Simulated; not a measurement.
**TlAuCl4: one candidate structure**

Aim: relax TlAuCl4 from this start, HoCdCu4 type (F-43m, No. 216), and see where it ends.

Program: an electronic-structure code. Level of theory: DFT PBE, scalar-relativistic, plane waves, PAW. These are calculated values, not measurements.

1 further run of the same task is left out (set aside as unsound or not needed).

## Step 1: The system as given

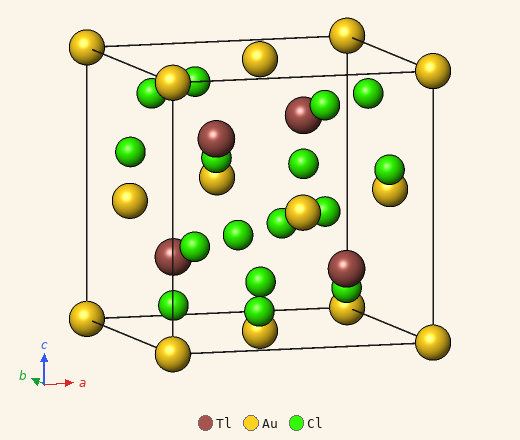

The starting structure, seen slightly off an axis (thallium brown, gold amber, chlorine green). Atoms on the faces are drawn again on the opposite ones. The cell drawn here is the conventional one.

As a file:

```cif
data_structure
_symmetry_space_group_name_H-M 'P 1'
_symmetry_Int_Tables_number 1
_cell_length_a 6.1438
_cell_length_b 6.1438
_cell_length_c 6.1438
_cell_angle_alpha 60.000
_cell_angle_beta 60.000
_cell_angle_gamma 60.000
_cell_volume 163.98
loop_
_atom_site_label
_atom_site_type_symbol
_atom_site_fract_x
_atom_site_fract_y
_atom_site_fract_z
_atom_site_occupancy
Tl1 Tl 0.25000 0.25000 0.25000 1
Au1 Au 0.00000 0.00000 0.00000 1
Cl1 Cl 0.62577 0.12269 0.62577 1
Cl2 Cl 0.62577 0.62577 0.12269 1
Cl3 Cl 0.62577 0.62577 0.62577 1
Cl4 Cl 0.12269 0.62577 0.62577 1
```

## Step 2: A first look at the start

input.yaml reads:

```yaml
crystal:
  lattice:
    - [0.0, 4.344304719, 4.344304719]
    - [4.344304719, 0.0, 4.344304719]
    - [4.344304719, 4.344304719, 0.0]
  atoms:
    - { symbol: Tl, position: [0.25, 0.25, 0.25] }
    - { symbol: Au, position: [0.0, 0.0, 0.0] }
    - { symbol: Cl, position: [0.62577, 0.12269, 0.62577] }
    - { symbol: Cl, position: [0.62577, 0.62577, 0.12269] }
    - { symbol: Cl, position: [0.62577, 0.62577, 0.62577] }
    - { symbol: Cl, position: [0.12269, 0.62577, 0.62577] }
basis:
  ecutwfc: 420
kpoints:
  mp_grid: { grid: [4, 4, 4] }
hamiltonian:
  xc: pbe
scf:
  occupations: { method: gaussian, width: 0.1 }
  lower_state_search: "off"
output:
  forces: true
  stress: true
  eigenvalues: true
```

Started as:

```
$ dft run input.yaml --threads 1 --pin off --max-ram 2560MiB --backend cpu --events-out ev --progress --plain --runs-dir out
```

The log of the run:

```text
[... 36 lines left out ...]
SCF 1 converged in 8 iterations: F = -28909.180336 eV  dr2 = 9.18e-8
SCF converged after 8 iterations
Free energy (F): -28909.180336 eV
Harris-Foulkes:  -28909.180336 eV  (|F-HF|=6.39e-8)
Internal energy: -28909.132964 eV  (E = F + TS)
E sigma→0 (E₀):  -28909.156650 eV
Entropy (-TS):   -0.047372 eV (-7.895 meV/atom)
Fermi energy:    4.390618 eV
--- Per-component energies (eV) ---
  E_band       = -557.311888
  E_kinetic    = 1572.160065
  E_local      = -4870.945020  (includes V_loc(G=0)·N_el)
  E_nonlocal   = 511.282040
  E_hartree    = 1871.741660
  E_xc         = -878.120013
  E_vxc        = -892.352731  (∫ρ·V_xc dr)
  E_paw        = -22507.210217  (= ΣΔE_a)
  E_vpaw       = -620.934307  (= ΣTr[D̂ρ^β])
  E_aug_tail   = 0.001877  (compensation charges beyond the density's cutoff)
  E_ewald      = -4608.043356
  E_smearing   = -0.047372  (= −TS)
  E_closure    = 0.000000  (closes the sum)
  Σ components = -28909.180336   (vs F -28909.180336, Δ=0.00e0)
--- Forces (eV/Å), atoms counted from 1 ---
  atom   1  Tl    -0.00000000     0.00000000     0.00000000
  atom   2  Au     0.00000000    -0.00000000    -0.00000000
  atom   3  Cl    -0.03941708     0.03941708    -0.03941708
  atom   4  Cl    -0.03941708    -0.03941708     0.03941708
  atom   5  Cl     0.03941708     0.03941708     0.03941708
  atom   6  Cl     0.03941708    -0.03941708    -0.03941708
  max |Σ_I F_I| component: 4.16e-17 eV/Å
--- Stress (GPa, compression-positive) ---
       -1.243689       0.000000       0.000000
        0.000000      -1.243689      -0.000000
       -0.000000      -0.000000      -1.243689
  P = ⅓ Tr σ = -1.2437 GPa (-12.437 kbar)
--- Band table (eV; the first three rows and the last of 8) ---
  k-point 0: bands = ["-99.0350", "-50.5644", "-50.5644", "-50.5644", "-10.3245", "-9.0167", "-9.0167", "-9.0167", "-5.7978", "-5.7978", "-5.7978", "-5.7956", "-5.7956", "-0.2765", "0.2394", "0.9738", "0.9738", "0.9738", "1.4990", "1.4990", "2.4571", "2.4571", "2.4571", "2.8344", "2.8344", "3.9831", "3.9831", "3.9831", "4.5799", "4.5799", "4.5799", "4.6017", "7.6843", "7.6843", "7.6843", "12.0299"]
  k-point 1: bands = ["-99.0350", "-50.5644", "-50.5644", "-50.5644", "-10.2053", "-9.1875", "-9.0219", "-9.0219", "-5.8003", "-5.8003", "-5.7963", "-5.7889", "-5.7889", "-0.2742", "0.2183", "1.1255", "1.1255", "1.6129", "1.6458", "1.6458", "2.3698", "2.3698", "2.3775", "2.7591", "2.7591", "3.6205", "3.6205", "3.7537", "3.9885", "4.4249", "4.5270", "4.5270", "8.1138", "8.1138", "8.6874", "10.8187"]
  k-point 2: bands = ["-99.0350", "-50.5644", "-50.5644", "-50.5644", "-10.0298", "-9.4132", "-9.0271", "-9.0271", "-5.7998", "-5.7998", "-5.7945", "-5.7852", "-5.7852", "-0.4186", "0.6047", "1.2748", "1.2748", "1.9131", "1.9131", "2.0809", "2.2588", "2.2588", "2.4318", "2.8234", "2.8321", "2.8321", "2.9891", "2.9891", "3.9939", "4.5145", "4.5223", "4.5223", "8.2180", "8.6121", "8.6121", "11.5229"]
  k-point 7: bands = ["-99.0350", "-50.5644", "-50.5644", "-50.5644", "-9.7553", "-9.7052", "-9.0377", "-9.0357", "-5.8025", "-5.7991", "-5.7926", "-5.7875", "-5.7810", "-0.4219", "0.9970", "1.1773", "1.2581", "1.9730", "2.0282", "2.1642", "2.2692", "2.2743", "2.4997", "2.6108", "2.6214", "2.8662", "2.9838", "3.4282", "3.5119", "4.1388", "4.1408", "4.8851", "8.0768", "8.1982", "9.4661", "11.1160"]
```

It took 4.2 s on 1 thread of Intel Xeon Platinum 8259CL at 2.50GHz (Skylake/Cascade Lake), shared host; peak memory 0.44 GiB.

The probe gives pressure -1.2 GPa, largest force 0.07 eV/Å, gap on this mesh none (metal). By this gap the next run takes a mesh of 8×8×8.

[end of part 1 of 2]
